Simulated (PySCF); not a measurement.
**C4H3F3S: NMR shielding calculation**

C4H3F3S, computed with GIAO wB97X-D/pcSseg-1 NMR shielding, non-relativistic, gas phase (PySCF 2.14.0).

The geometry comes from this level: GFN2-xTB. It belongs to a series of runs on one base structure; here: wB97X-D/pcSseg-1; grid level 1. Figures and captions count atoms from 1; the log counts them from 0 in places.

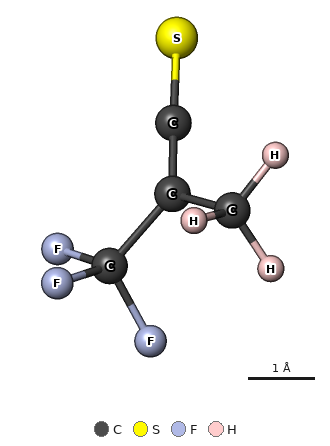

Figure 1. The structure (ball-and-stick view, seen at a tilt).

### Results in brief

| quantity | value |
| --- | --- |
| outcome | converged |
| total energy | −851.716353 hartree |
| HOMO | −8.81 eV |
| LUMO | −1.04 eV |
| dipole moment | 2.31 D |
| isotropic shielding, C | −83.0 to 175.5 ppm |
| isotropic shielding, S | 31.3 ppm |
| isotropic shielding, F | 247.4 to 257.5 ppm |
| isotropic shielding, H | 29.7 to 30.0 ppm |
| hardware | 1 CPU thread, shared host |
| wall time | 18 s |
| peak memory | 0.78 GiB |

Settings noted for this run: wB97X-D/pcSseg-1; grid level 1.

### The input
```
{"job": {"kind": "nmr", "xc": "wB97X-D", "basis": "pcSseg-1", "pop": false, "grid": 1}, "charge": 0, "multiplicity": 1}
C     -1.168088     0.647198     0.378003
C      0.207781     0.257878    -0.099080
C      1.111910     1.111460    -0.500325
S      2.155551     2.155711    -0.965777
C      0.492450    -1.215170    -0.088484
F     -0.370385    -1.899499    -0.861851
F      1.720417    -1.522389    -0.520264
F      0.374529    -1.741498     1.144438
H     -1.922052     0.178349    -0.253381
H     -1.284844     1.725494     0.338431
H     -1.311844     0.305136     1.402325
```

The first line tells a small driver script what to run in PySCF; the rest is the geometry in Å.

Run as:
```bash
OMP_NUM_THREADS=1 python <driver script> task.json out
```

### Log
```
final grid: 50352 points
cycle   1  E = -851.5224388897  dE =  1.513e+00  |g| = 1.012e+00  |ddm| = 3.349e+00
cycle   2  E = -851.4500629030  dE =  7.238e-02  |g| = 1.283e+00  |ddm| = 1.403e+00
cycle   3  E = -851.7137713445  dE = -2.637e-01  |g| = 9.785e-02  |ddm| = 8.162e-01
cycle   4  E = -851.7155314416  dE = -1.760e-03  |g| = 5.259e-02  |ddm| = 1.335e-01
cycle   5  E = -851.7162957883  dE = -7.643e-04  |g| = 1.144e-02  |ddm| = 7.136e-02
cycle   6  E = -851.7163411211  dE = -4.533e-05  |g| = 4.356e-03  |ddm| = 1.709e-02
cycle   7  E = -851.7163503424  dE = -9.221e-06  |g| = 1.525e-03  |ddm| = 7.367e-03
cycle   8  E = -851.7163526606  dE = -2.318e-06  |g| = 9.432e-04  |ddm| = 4.522e-03
cycle   9  E = -851.7163531185  dE = -4.580e-07  |g| = 1.905e-04  |ddm| = 2.015e-03
cycle  10  E = -851.7163531431  dE = -2.454e-08  |g| = 9.716e-05  |ddm| = 5.836e-04
cycle  11  E = -851.7163531447  dE = -1.643e-09  |g| = 5.207e-05  |ddm| = 1.190e-04
cycle  12  E = -851.7163531452  dE = -4.934e-10  |g| = 1.002e-05  |ddm| = 4.975e-05
converged SCF energy = -851.7163531452

GIAO shielding tensors (ppm)
atom      isotropic    diamagn.    paramagn.     s11        s22        s33       span
  0 C      175.453     242.196     -66.743    165.439    173.812    187.107     21.668
  1 C      105.885     264.913    -159.028     27.314    132.699    157.642    130.328
  2 C      -82.989     263.174    -346.163   -193.344    -61.928      6.306    199.650
  3 S       31.302    1057.653   -1026.351   -521.905     11.526    604.285   1126.190
  4 C       49.344     237.946    -188.603     33.478     55.626     58.927     25.449
  5 F      247.372     474.051    -226.679    160.289    246.771    335.056    174.767
  6 F      257.524     472.354    -214.830    169.494    249.273    353.806    184.313
  7 F      247.425     474.051    -226.626    160.320    246.740    335.216    174.896
  8 H       29.651      27.870       1.781     24.510     28.119     36.323     11.813
  9 H       30.003      28.471       1.532     25.741     27.740     36.526     10.785
 10 H       29.657      27.876       1.781     24.515     28.126     36.330     11.815
```

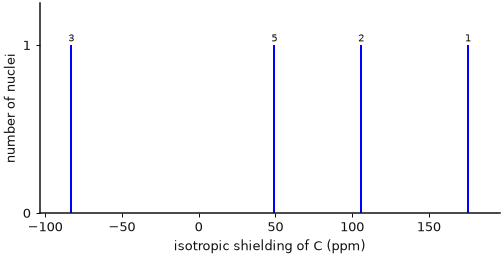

Figure 2. Isotropic shieldings of the carbon nuclei in this fixed geometry, labelled by atom number; shielding grows to the right, so chemical shift grows to the left. The least shielded is C3 (−83.0 ppm), the most shielded C1 (175.5 ppm).

Hardware: one thread of Intel Xeon Platinum 8488C. The machine was shared with other jobs.
